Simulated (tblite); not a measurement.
```xyz
18
charge 0, multiplicity 1
C    -0.8816    1.8448    0.6295
O    -0.2087    0.9306   -0.1844
C    -0.2601   -0.4327    0.2590
Si   -1.9003   -1.2596   -0.2736
C     0.9695   -1.0823   -0.3600
Si    2.3317    0.2510   -0.3932
H    -1.9579    1.6416    0.6626
H    -0.4915    1.8287    1.6556
H    -0.7161    2.8306    0.1970
H    -0.1401   -0.4380    1.3540
H    -2.0721   -1.0214   -1.7042
H    -1.8077   -2.6870    0.0310
H    -3.0315   -0.6912    0.4659
H     1.2522   -1.9681    0.2062
H     0.7546   -1.4069   -1.3782
H     3.6097   -0.4563   -0.5722
H     2.3860    0.9424    0.8963
H     2.1551    1.1802   -1.5026
```

Work out the structure from the coordinates.

It has 18 atoms: 3 carbon, 12 hydrogen, 1 oxygen and 2 silicon (C₃H₁₂OSi₂). As SMILES it reads `CO[C@@H]([SiH3])C[SiH3]`. It has no ring. Among its groups: ether, Si–H bond. This geometry has C1 symmetry. Coordination: 3 C tetrahedral; 1 O bent; 2 Si tetrahedral.

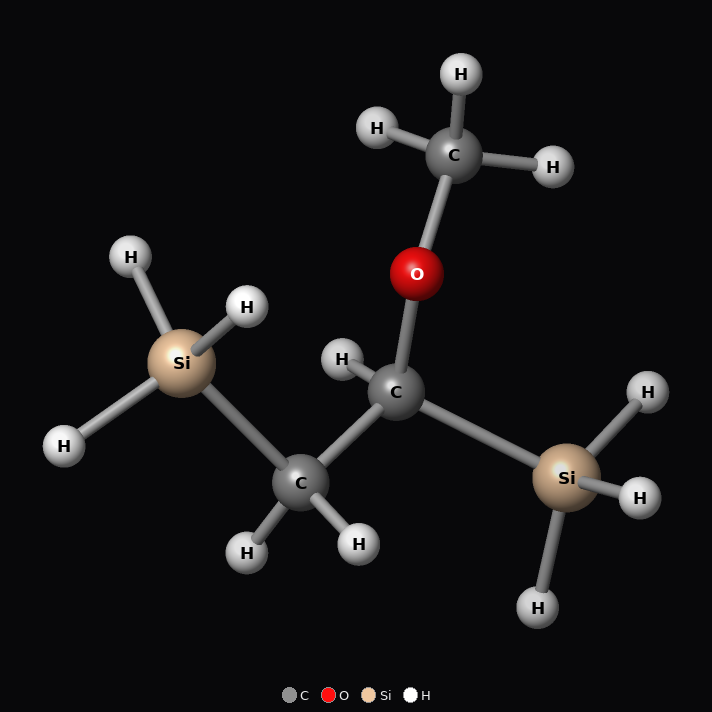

Source: calculation with tblite.
